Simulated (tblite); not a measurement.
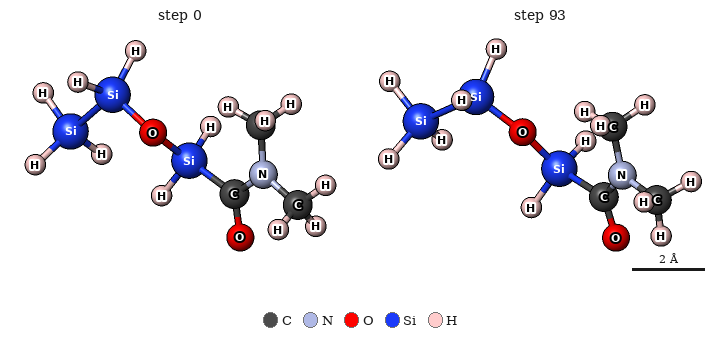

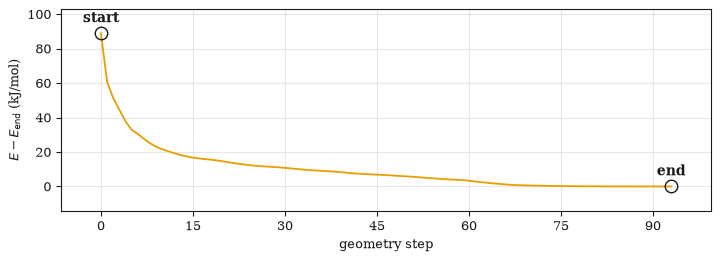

First and last geometry of a relaxation of C₃H₁₃NO₂Si₃, with the history of the run. Style: ball-and-stick. Shown from a free direction.

All numbers below come from GFN2-xTB geometry optimisation, gas phase (tblite 0.8.0). 

Q: What do the curves and the structures tell?

A: It converged. The energy falls by 88.9 kJ/mol in 93 geometry steps. An H atom moves most after the best rigid fit: 0.97 Å. By element the largest moves are H 0.97 Å, O 0.80 Å, Si 0.50 Å, C 0.28 Å, N 0.04 Å. Some distances before and after: Si–Si 2.855 → 3.170 Å, O–Si 1.713 → 1.621 Å, O–Si 1.719 → 1.635 Å, C–Si 1.834 → 1.914 Å. Among the angles between lasting bonds that change: Si–O–Si 112.6° → 153.4°, Si–Si–H 106.0° → 116.8°, O–Si–H 111.0° → 103.7°. Among other motions, groups turn about C–N by about 45°, O–Si by about 20°. The run took 0.88 s on 1 thread of Arm Neoverse V2, on a shared host.
